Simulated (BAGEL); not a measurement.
**CH6BNSi (SMILES [BH3-][N+]#C[SiH3]) at HF/STO-3G (density fitting with qzvpp-jkfit)**

What is the vertical ionisation energy of CH6BNSi at HF/STO-3G (density fitting with qzvpp-jkfit)? 

Program for the calculation: BAGEL 1.2.2.

8 further runs of the same task are left out: 6 that didn't finish, 2 set aside as unsound or not needed. Runs told in other sessions of the task aren't counted.

## Step 1: Starting point

CH6BNSi has 10 atoms, charge 0, and is taken as a singlet. SMILES: `[BH3-][N+]#C[SiH3]`. Geometry: relaxed at GFN2-xTB.

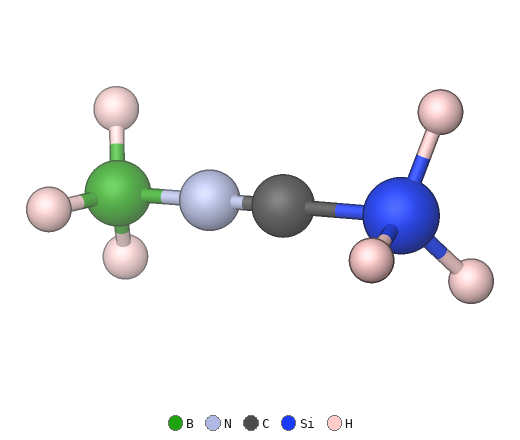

Viewed from a chosen angle; boron green, nitrogen light blue, carbon dark grey, silicon blue, hydrogen pink.

## Step 2: The energy at HF/STO-3G (density fitting with qzvpp-jkfit)

input.json

```json
{ "bagel" : [

{
  "title" : "molecule",
  "basis" : "sto-3g",
  "df_basis" : "qzvpp-jkfit",
  "angstrom" : true,
  "geometry" : [
    { "atom" : "B", "xyz" : [   -0.706310,    1.669180,   -1.268240 ] },
    { "atom" : "N", "xyz" : [   -0.241880,    0.581220,   -0.439790 ] },
    { "atom" : "C", "xyz" : [    0.128380,   -0.290100,    0.222490 ] },
    { "atom" : "Si", "xyz" : [    0.715910,   -1.692480,    1.285710 ] },
    { "atom" : "H", "xyz" : [    0.236330,    2.028090,   -1.905970 ] },
    { "atom" : "H", "xyz" : [   -1.100640,    2.511410,   -0.520430 ] },
    { "atom" : "H", "xyz" : [   -1.576150,    1.218480,   -1.949770 ] },
    { "atom" : "H", "xyz" : [    0.126240,   -2.910660,    0.733800 ] },
    { "atom" : "H", "xyz" : [    0.243040,   -1.415840,    2.640720 ] },
    { "atom" : "H", "xyz" : [    2.175080,   -1.699290,    1.201500 ] }
  ]
},
{
  "title" : "hf",
  "charge" : 0
},
{
  "title" : "print",
  "file" : "orbitals.molden",
  "orbitals" : true
}

]}
```

Command:

```console
$ BAGEL_NUM_THREADS=1 BAGEL input.json > input.out
```

Log:

```text
* using 1 threads per process

  ===============================================================
  ===============================================================

  *** Geometry ***

  { "atom" : "B", "xyz" : [     -1.334732,      3.154293,     -2.396626 ] },
  { "atom" : "N", "xyz" : [     -0.457087,      1.098347,     -0.831083 ] },
  { "atom" : "C", "xyz" : [      0.242603,     -0.548210,      0.420445 ] },
  { "atom" : "Si", "xyz" : [      1.352874,     -3.198324,      2.429640 ] },
  { "atom" : "H", "xyz" : [      0.446599,      3.832535,     -3.601761 ] },
  { "atom" : "H", "xyz" : [     -2.079908,      4.745877,     -0.983470 ] },
  { "atom" : "H", "xyz" : [     -2.978492,      2.302593,     -3.684531 ] },
  { "atom" : "H", "xyz" : [      0.238559,     -5.500350,      1.386681 ] },
  { "atom" : "H", "xyz" : [      0.459279,     -2.675550,      4.990238 ] },
  { "atom" : "H", "xyz" : [      4.110306,     -3.211193,      2.270506 ] },

  Number of auxiliary basis functions:      463

  Since a DF basis is specified, we compute 2- and 3-index integrals:
    o Being stored without compression. Storage requirement is 0.003 GB

  Number of basis functions:       30
  Number of electrons      :       38

    * METHOD: MOLECULE                             0.16

  *** RHF ***

  === Nuclear Repulsion ===
   132.7748980707

      * DIIS with orbital gradients will be used.

  === RHF iteration (sto-3g) ===
      0       -404.50070613          0.01741761           0.02
      1       -404.55259016          0.01409682           0.02
      2       -404.58787279          0.00203736           0.02
      3       -404.58917413          0.00027999           0.02
      4       -404.58920709          0.00005457           0.02
      5       -404.58920833          0.00000645           0.02
      6       -404.58920835          0.00000076           0.02
      7       -404.58920836          0.00000019           0.02
      8       -404.58920836          0.00000012           0.02
      9       -404.58920836          0.00000002           0.02
     10       -404.58920836          0.00000001           0.02
    * SCF iteration converged.

    * Permanent dipole moment:
           (   -1.038308,     2.448020,    -1.860704) a.u.

    * METHOD: HF                                   0.30

    * METHOD: PRINT                                0.00

  ===============================================================
```

It took 0.62 s on 1 thread of Arm Neoverse V2, shared host; peak memory 0.082 GiB.

## Step 3: The doublet cation at the same level

input.json

```json
{ "bagel": [

{
  "title": "molecule",
  "basis": "sto-3g",
  "df_basis": "qzvpp-jkfit",
  "angstrom": "true",
  "geometry": [
    { "atom": "B", "xyz": [   -0.706310,    1.669180,   -1.268240 ] },
    { "atom": "N", "xyz": [   -0.241880,    0.581220,   -0.439790 ] },
    { "atom": "C", "xyz": [    0.128380,   -0.290100,    0.222490 ] },
    { "atom": "Si", "xyz": [    0.715910,   -1.692480,    1.285710 ] },
    { "atom": "H", "xyz": [    0.236330,    2.028090,   -1.905970 ] },
    { "atom": "H", "xyz": [   -1.100640,    2.511410,   -0.520430 ] },
    { "atom": "H", "xyz": [   -1.576150,    1.218480,   -1.949770 ] },
    { "atom": "H", "xyz": [    0.126240,   -2.910660,    0.733800 ] },
    { "atom": "H", "xyz": [    0.243040,   -1.415840,    2.640720 ] },
    { "atom": "H", "xyz": [    2.175080,   -1.699290,    1.201500 ] }
  ]
},
{
  "title": "uhf",
  "charge": 1,
  "nopen": 1
},
{
  "title": "print",
  "file": "orbitals.molden",
  "orbitals": "true"
}

]}
```

Command:

```console
$ BAGEL_NUM_THREADS=1 BAGEL input.json > input.out
```

Log:

```text
* using 1 threads per process

  ===============================================================
  ===============================================================

  *** Geometry ***

  { "atom" : "B", "xyz" : [     -1.334732,      3.154293,     -2.396626 ] },
  { "atom" : "N", "xyz" : [     -0.457087,      1.098347,     -0.831083 ] },
  { "atom" : "C", "xyz" : [      0.242603,     -0.548210,      0.420445 ] },
  { "atom" : "Si", "xyz" : [      1.352874,     -3.198324,      2.429640 ] },
  { "atom" : "H", "xyz" : [      0.446599,      3.832535,     -3.601761 ] },
  { "atom" : "H", "xyz" : [     -2.079908,      4.745877,     -0.983470 ] },
  { "atom" : "H", "xyz" : [     -2.978492,      2.302593,     -3.684531 ] },
  { "atom" : "H", "xyz" : [      0.238559,     -5.500350,      1.386681 ] },
  { "atom" : "H", "xyz" : [      0.459279,     -2.675550,      4.990238 ] },
  { "atom" : "H", "xyz" : [      4.110306,     -3.211193,      2.270506 ] },

  Number of auxiliary basis functions:      463

  Since a DF basis is specified, we compute 2- and 3-index integrals:
    o Being stored without compression. Storage requirement is 0.003 GB

  Number of basis functions:       30
  Number of electrons      :       38

    * METHOD: MOLECULE                             0.16

  *** Open-shell HF ***

  === Nuclear Repulsion ===
   132.7748980707

      * DIIS with orbital gradients will be used.

  === UHF iteration (sto-3g) ===
      0       -404.15412225          0.03305483           0.04
      1       -404.25482439          0.01814225           0.04
      2       -404.27260022          0.01432228           0.04
      3       -404.28410923          0.00338195           0.04
      4       -404.28791244          0.00165981           0.04
      5       -404.28904130          0.00041012           0.04
      6       -404.28911442          0.00014728           0.04
      7       -404.28915181          0.00010256           0.04
      8       -404.28922475          0.00005377           0.04
      9       -404.28925873          0.00003688           0.04
[... 49 lines of this table left out ...]
     59       -404.28943918          0.00000002           0.04
     60       -404.28943918          0.00000002           0.04
     61       -404.28943918          0.00000001           0.04
     62       -404.28943918          0.00000001           0.04
    * SCF iteration converged.

    * S^2 (UHF) is 0.8126

    * Permanent dipole moment:
           (    0.566765,    -0.489522,     0.261918) a.u.

    * METHOD: UHF                                  2.58

    * METHOD: PRINT                                0.00

  ===============================================================
```

Run time: 2.9 s. Hardware: 1 thread of Arm Neoverse V2, shared host; peak memory 0.082 GiB.

## Step 4: Summary of results

Level: HF/STO-3G (density fitting with qzvpp-jkfit).

```
                                          quantity          value
                     singlet CH6BNSi: total energy  -404.58921 Eh
                    singlet CH6BNSi: dipole moment         8.25 D
                      singlet CH6BNSi: HOMO energy       -9.03 eV
                      singlet CH6BNSi: LUMO energy        6.99 eV
                    singlet CH6BNSi: HOMO–LUMO gap       16.02 eV
                      doublet cation: total energy  -404.28944 Eh
                              doublet cation: ⟨S²⟩          0.813
vertical ionisation energy (to the doublet cation)       8.157 eV
```

What this shows: The vertical ionisation energy comes to 8.16 eV (188 kcal/mol). The negative HOMO energy of the first species, 9.03 eV, lies 0.87 eV above that difference. In a minimal basis such a difference can be off by several eV, whatever the method.
